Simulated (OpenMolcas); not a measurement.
Multiconfigurational calculation for Mo⁵⁺ complex

System: Mo⁵⁺ with 6 ligands (CN; octahedron, 1.99 Å), neutralised by 6 outer point charges of +0.17 e, whose field is part of the energies.
Method: state-averaged SS-CASPT2, IPEA shift 0.25, imaginary shift 0.1 hartree, closed shells 4s 4p of the metal and the valence shells of the ligands correlated, active space 1 electron in the shell 4d, basis ANO-RCC-VDZP on the metal and ANO-RCC-VDZP on the ligands, DKH2 scalar Hamiltonian, spin-orbit coupling by RASSI with atomic mean-field integrals (OpenMolcas).

## Input file
```
&GATEWAY
Coord
13

Mo 0.0 0.0 0.0
C 1.990000 0.000000 0.000000
N 3.150000 0.000000 0.000000
C 0.000000 1.990000 0.000000
N 0.000000 3.150000 0.000000
C -1.990000 0.000000 0.000000
N -3.150000 0.000000 0.000000
C 0.000000 -1.990000 0.000000
N 0.000000 -3.150000 0.000000
C 0.000000 0.000000 1.990000
N 0.000000 0.000000 3.150000
C 0.000000 0.000000 -1.990000
N 0.000000 0.000000 -3.150000
Basis=Mo.ANO-RCC-VDZP,C.ANO-RCC-VDZP,N.ANO-RCC-VDZP
Group=XYZ
NoMove
AngMom=0.0 0.0 0.0
AMFI
RICD
XField
3 Angstrom 0
6.350000 0.000000 0.000000 0.166667
0.000000 6.350000 0.000000 0.166667
0.000000 0.000000 6.350000 0.166667
&SEWARD
&RASSCF
FileOrb=start.orb
Symmetry=1
Spin=2
nActEl=1 0 0
Inactive=30 30
Ras2=5 0
CIRoot=5 5 1
SDav=5
CIMx=300
Iter=150 100
PrWF=0.3
OrbListing=Nothing
MaxOrb=0
LevShft=1.0
>>> COPY $Project.JobIph JOB001
&RASSI
NrOfJobIphs=1 5
1 2 3 4 5
IphNames
JOB001
EJob
SpinOrbit
DIPRint=1.0
SOCoupling=1000.0
Subsets=2
Property=9
'ANGMOM' 1 'ANGMOM' 2 'ANGMOM' 3 'MLTPL  1' 1 'MLTPL  1' 2 'MLTPL  1' 3
'AMFI' 1 'AMFI' 2 'AMFI' 3
SOProperty=3
'ANGMOM' 1 'ANGMOM' 2 'ANGMOM' 3
>>> COPY JOB001 $Project.JobIph
&CASPT2
Multistate=5 1 2 3 4 5
NoMult
Frozen=14 12
IPEA=0.25
Imaginary=0.1
MaxIter=60
WThr=0.0 0.3 0.05
PrWF=0.5
NoMix
```

The file start.orb holds starting orbitals from an earlier step. A driver script formed the levels outside the program, from RASSI's spin-orbit matrix and the CASPT2 energies (for multi-state variants, the effective Hamiltonian), averaged over the components of each term or state. The log and the time are those of the CASPT2 step.

Hardware: 1 thread of Intel Xeon (Sapphire Rapids), 64 GiB of memory available, shared host.

Run as:
```bash
OMP_NUM_THREADS=1 MOLCAS_MEM=2457 MOLCAS_PROJECT=a pymolcas a.inp > a.log  # once for each step of the input, in one work folder
```

## The program's output (extracts)
```
--- CASPT2 ---
Orbital specifications:
      -----------------------

      Symmetry species                           1   2
                                                ag  au
      Frozen orbitals                           14  12
      Inactive orbitals                         16  18
      Active orbitals                            5   0
      Secondary orbitals                        70  76
      Deleted orbitals                           0   0
      Number of basis functions                105 106
Type of calculation                        SS-CASPT2
      Fock operator                              state-specific
      IPEA shift                                 0.25
      Real shift                                 0.00
      Imaginary shift                            0.10
      The input orbitals will be transformed to quasi-canonical
Reference energy:       -4599.9620852605
      E2 (Non-variational):      -2.2551124004
      Shift correction:          -0.0045439026
      E2 (Variational):          -2.2596563030
      Total energy:           -4602.2217415635
      Residual norm:              0.0000008639
      Reference weight:           0.52696
      Contributions to the CASPT2 correlation energy
      Active & Virtual Only:         -0.0000000041
      One Inactive Excited:          -0.0893125866
      Two Inactive Excited:          -2.1657998097
Reference energy:       -4599.9620852605
      E2 (Non-variational):      -2.2551153177
      Shift correction:          -0.0045439872
      E2 (Variational):          -2.2596593049
      Total energy:           -4602.2217445654
      Residual norm:              0.0000008685
      Reference weight:           0.52696
      Contributions to the CASPT2 correlation energy
      Active & Virtual Only:         -0.0000000041
      One Inactive Excited:          -0.0893144785
      Two Inactive Excited:          -2.1658008350
::    CASPT2 Root  1     Total energy:  -4602.22174156
::    CASPT2 Root  2     Total energy:  -4602.22174457
::    CASPT2 Root  3     Total energy:  -4602.22173904
::    CASPT2 Root  4     Total energy:  -4601.92785395
::    CASPT2 Root  5     Total energy:  -4601.92783546
```

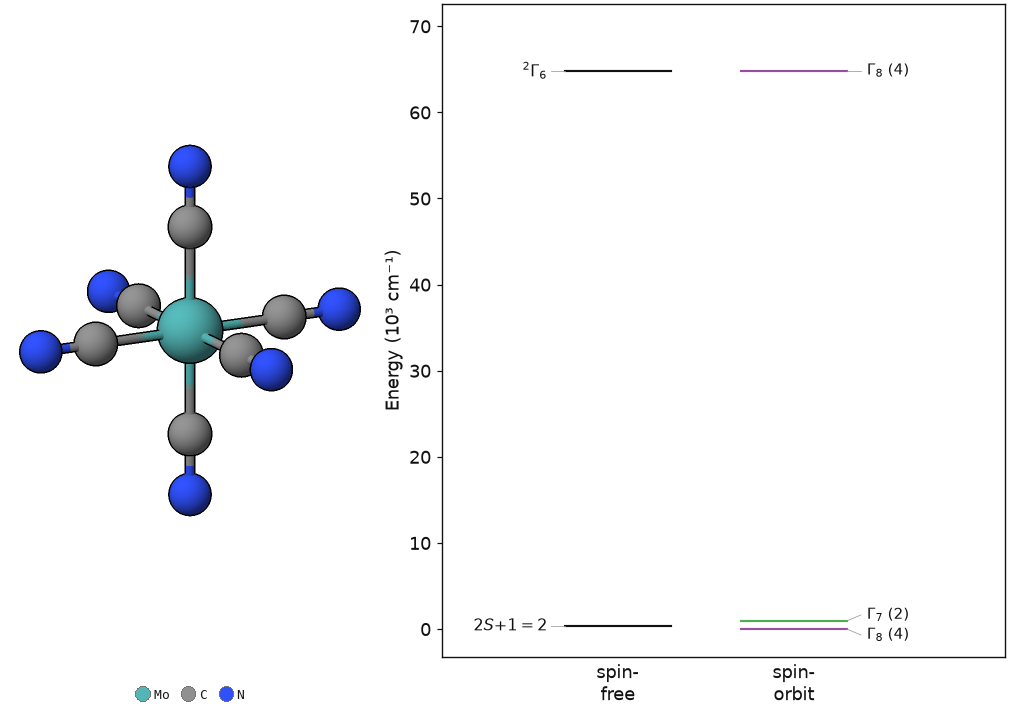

**Figure 1.** Mo⁵⁺ (4d) with 6 ligands, CN⁻ (bound by C), at 1.99 Å (arrangement: octahedron, Oh), neutralised by outer point charges of +0.17 e, and its levels. Labels give the representation in O, Td, D4 or D3 as the site allows (double group for half-integer spin) where it could be assigned and, in brackets, the degeneracy; spin-free states, where drawn, share the zero of the spin-orbit levels. The ground level is Γ₈, 4-fold degenerate, 100 % from states of spin multiplicity 2. The next level lies at 937 cm⁻¹ (Γ₇).

## Summary

- outcome: converged
- energy of the lowest spin-free term: −4602.22174 hartree
- energy of the lowest spin-orbit level: −4602.22320 hartree
- CASPT2 correlation energy: −2.2597 hartree
- largest spread among components of a term: 4.1 cm⁻¹
- lowest reference weight: 0.525
- wall time: 83 s

## Remarks

Limits: covalent bonds, ligand orbitals missing from the active space; distances are set from ionic radii, not optimised.
